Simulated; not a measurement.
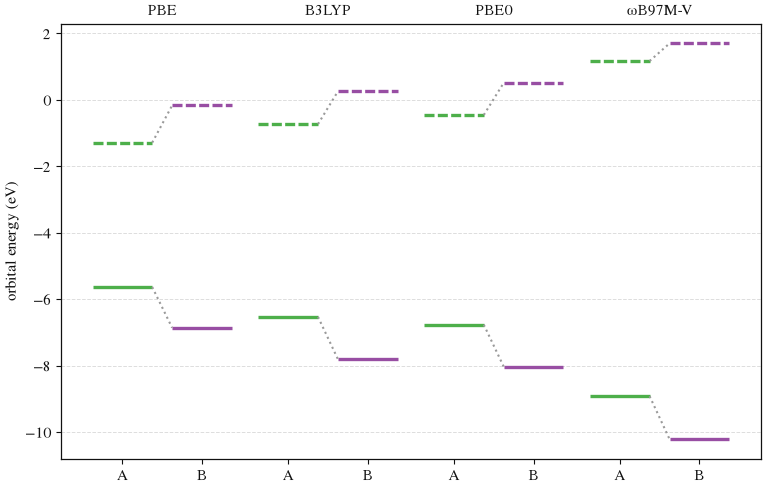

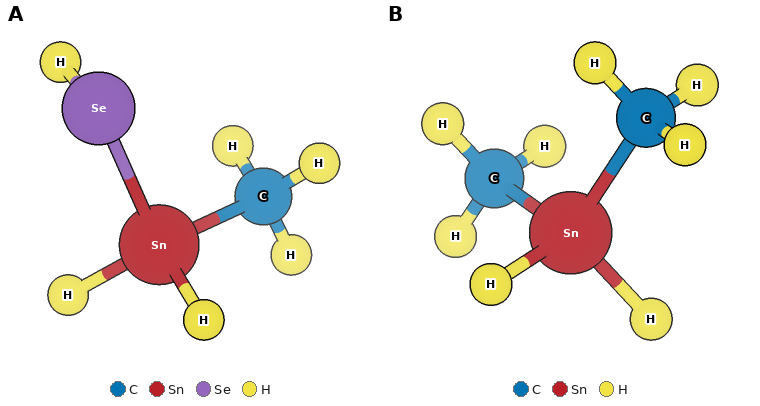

One change: A, CH₆SeSn (SMILES [CH3][SnH2][SeH]), becomes B, C₂H₈Sn (SMILES [CH3][SnH2][CH3]). SeH on Sn is replaced by CH₃. HOMO (solid) and LUMO (dashed) computed in def2-TZVPP at PBE0-D4/def2-TZVP geometries, both minima by their frequencies, gas phase. Empty levels above zero depend strongly on the basis.

What does the change do to HOMO and LUMO?

PBE: the HOMO falls by 1.23 eV, the LUMO rises by 1.12 eV, and the separation goes from 4.35 to 6.69 eV. B3LYP: the HOMO falls by 1.27 eV, the LUMO rises by 0.99 eV, and the separation goes from 5.80 to 8.07 eV. PBE0: the HOMO falls by 1.26 eV, the LUMO rises by 0.97 eV, and the separation goes from 6.32 to 8.55 eV. ωB97M-V: the HOMO falls by 1.29 eV, the LUMO rises by 0.53 eV, and the separation goes from 10.09 to 11.91 eV.

Do the functionals agree on the effect?

They agree on the direction for both levels; the HOMO shift lies between −1.29 and −1.23 eV and the LUMO shift between 0.53 and 1.12 eV, while the separations themselves differ by up to 5.7 eV between functionals.

Known limits of this run: core potentials past krypton; spin-orbit coupling is left out, and with Sn it can shift these values.
